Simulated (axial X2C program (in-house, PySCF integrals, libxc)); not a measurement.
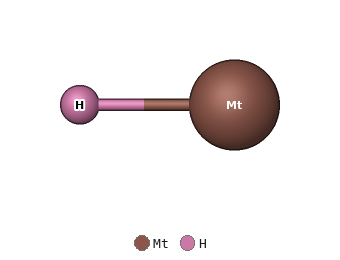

Fig. 1: The molecule at the reference distance of 1.628 Å.

Run report: MtH⁻, relativistic diatomic calculation

MtH⁻, single determinant with Ω = 5/2. Level asked for: PBE0, two-component X2C with atomic mean-field Coulomb and Gaunt terms, Mt dyall-acv3z, H dyall-av3z (cores contracted) (axial X2C program (in-house, PySCF integrals, libxc)).

Input:
```
{"zs": [109, 1], "q": -1, "bas": ["dyall-acv3z", "dyall-av3z"], "levels": ["PBE0", "HF", "B3LYP"], "cc": true, "r0": 1.61, "thr": -2.0, "nmax": 90, "npts": 10, "nst": 2, "ntry": 6}
```

The line is the task of a batch: nuclear charges, charge, bases, the levels to run, a first guess of the distance and further settings. This report covers PBE0 with spin-orbit coupling. The log is that of the reference distance 1.628 Å.

The run was one of a batch that the task file lists, launched with:
```bash
python <driver script> task.json out
```

Log:
```
two-component X2C + atomic mean field  PBE0
basis functions 256  fitting functions 1117  grid points 5066
iter        total energy     max residual
   1     -43861.260251620     3.92e+01
   2     -43863.591528536     1.87e+01
   3     -43863.932579845     3.50e+00
   4     -43864.007631983     2.53e+00
   5     -43864.034045147     7.52e-01
   6     -43864.044468372     1.95e-01
   7     -43864.044755113     1.89e-01
   8     -43864.045740612     9.13e-02
   9     -43864.045819171     3.89e-02
  10     -43864.045866146     7.61e-03
  11     -43864.045880252     7.40e-03
  12     -43864.045885132     4.31e-03
  13     -43864.045886738     2.89e-03
  14     -43864.045887345     1.63e-03
  15     -43864.045887652     8.27e-04
  16     -43864.045887890     6.05e-04
  17     -43864.045887982     4.08e-04
  18     -43864.045888023     3.02e-04
  19     -43864.045888035     2.16e-04
  20     -43864.045888040     1.39e-04
  21     -43864.045888042     6.30e-05
  22     -43864.045888042     2.04e-05
  23     -43864.045888042     1.58e-05
converged
one-electron -59084.67866985  Coulomb 15923.64805774  exact exchange -166.94204667  xc functional -515.04905703  nuclear repulsion 35.43016953  atomic mean-field constant -56.45434177
```

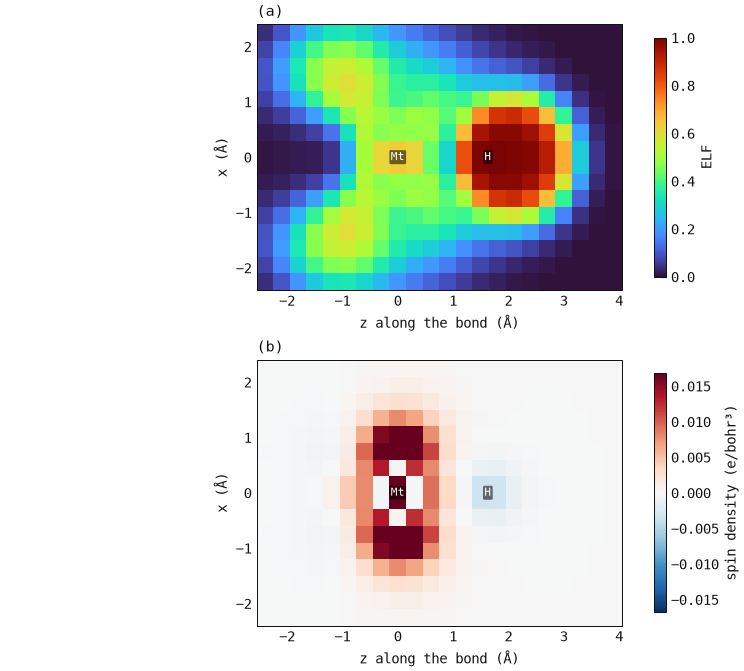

Fig. 2: (a) electron localisation function; (b) spin density, in a plane that holds the axis, at 1.63 Å, on points 0.3 Å apart (one half computed, the other mirrored); the structure near the nuclei is finer than these points.

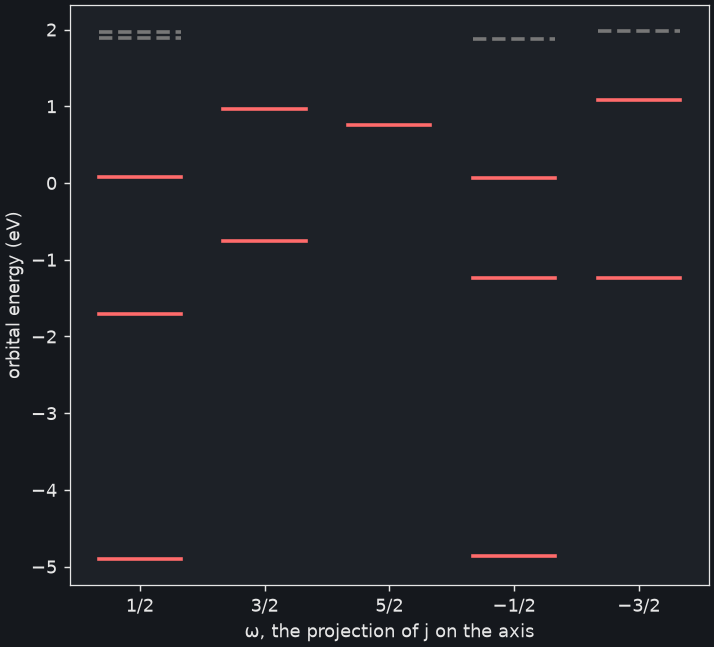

Fig. 3: Orbital energies near the frontier at 1.63 Å, filled (solid) and empty (dashed). The highest filled spinor (−3/2; 92 % Mt d, 5 % H p) lies at 1.08 eV, the lowest empty one (−1/2; 97 % Mt p) at 1.87 eV. A filled level above zero is held only by the finite basis .

What the run reported:

- outcome: not converged in a step after the SCF shown
- hardware: 1 thread of AMD EPYC (Zen 3), 24 GiB of memory available, shared host
- wall time: 2.4 s
- peak memory: 0.72 GiB

What went wrong:

The SCF whose log is shown converged, but a later step did not. The run therefore gave no full result.
